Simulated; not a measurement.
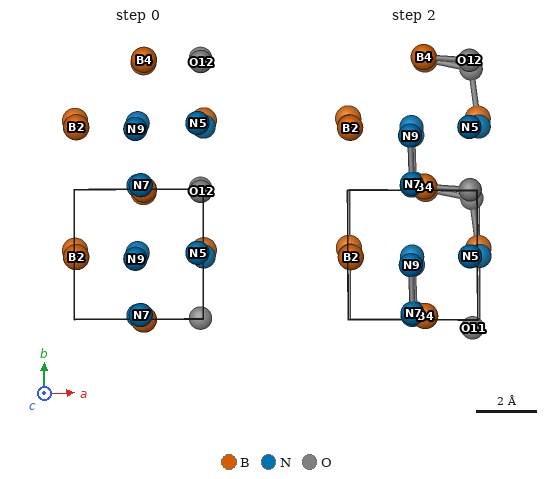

The structure of solid B2N3O (a generated structure, set up in P1) (coarse preliminary run) before (left) and after (right) a relaxation, at one scale.

A ball-and-stick model of the cell of the calculation, reduced to other axes, repeated 1 × 2 × 1 with one cell outlined, seen along the c axis. Lengths and directions refer to the drawn axes.

All numbers below come from DFT PBE, scalar-relativistic, plane waves, PAW.

Input
```yaml
crystal:
  lattice:
    - [4.3311770728, -0.0082462698, -0.0290194289]
    - [-0.0082462698, 4.2943786584, 0.028921869]
    - [-0.0359453403, 0.0358244963, 5.4858727457]
  atoms:
    - { symbol: B, position: [0.4709399121, 0.0057567875, 0.2833985763] }
    - { symbol: B, position: [0.5197418975, 0.0149408755, 0.7527337562] }
    - { symbol: B, position: [0.0207589862, 0.5377347996, 0.2197670513] }
    - { symbol: B, position: [0.0028141758, 0.5402703057, 0.7538351794] }
    - { symbol: "N", position: [0.4907890396, -0.043842012, -0.0113681149], spin: 0.12 }
    - { symbol: "N", position: [0.5185274462, 0.0043027051, 0.5076976383], spin: 0.12 }
    - { symbol: "N", position: [-0.0320388554, 0.5161241774, 0.002174454], spin: 0.12 }
    - { symbol: "N", position: [-0.0273580751, 0.497795882, 0.5029521658], spin: 0.12 }
    - { symbol: "N", position: [0.5345496468, 0.4739316238, 0.0053092272] }
    - { symbol: "N", position: [0.4907767545, 0.4916822009, 0.4947086651] }
    - { symbol: O, position: [-0.0066305074, -0.0201009878, 0.2432246759], spin: 1.1 }
    - { symbol: O, position: [0.0171295792, -0.0185963577, 0.7455667255], spin: 1.1 }
basis:
  ecutwfc: 420
kpoints:
  mp_grid: { grid: [6, 6, 4] }
hamiltonian:
  xc: pbe
scf:
  occupations: { method: gaussian, width: 0.2 }
  lower_state_search: "off"
output:
  forces: true
  stress: true
  eigenvalues: true
  populations: true
magnetization:
  spin_polarized: true
relax:
  adjacent_minimum: "off"
  f_tol: 0.025
  max_steps: 60
  cell: { stress_tol: 0.25 }
```

Launched with:
```bash
dft run input.yaml --threads 1 --pin off --max-ram 2560MiB --backend cpu --events-out ev --progress --plain --runs-dir out
```

### What changed between the two?

The run was cut off at its time limit before the relaxation converged, so the last structure is only a point on the way. After 2 geometry steps the energy has fallen by 577 meV per atom. Largest force component: 13 eV/Å at the start, 5.2 eV/Å at the end. The pressure goes from 2.69 to −0.87 GPa. O11 moves most relative to the cell: 0.34 Å roughly along [−1 −3 1]. Largest moves by element: O 0.34 Å, B 0.29 Å, N 0.22 Å. The volume changes by −1.7 %, with a 4.294 → 4.319 Å (+0.6 %), b 4.331 → 4.319 Å (−0.3 %), c 5.486 → 5.378 Å (−2.0 %), α 89.2° → 89.5°, β 89.2° → 90.7°, γ 89.8° → 90.4°. Among the contacts that change: B1–O11 2.080 → 1.676 Å, B4–O12 1.895 → 1.531 Å, B3–O11 1.909 → 1.576 Å, B1–N5 1.637 → 1.341 Å. New bonds form: B1–O11 (2.08 → 1.68 Å), B3–O11 (1.91 → 1.58 Å), B4–O12 (1.90 → 1.53 Å). Bond angles that change, for instance: B3–N8–B4 161.1° → 142.4°, N7–B4–N8 163.4° → 145.2°, N7–B3–N8 158.7° → 142.8°. The space group stays P1 (No. 1).

Cost: the PBE cell relaxation behind this (12 atoms in its input) was stopped at its time limit after 9.4 min of wall time on one thread of Intel Xeon at 2.7 GHz, with a peak memory of 0.71 GiB. The host was shared, so the time is rough. The program was a development build.
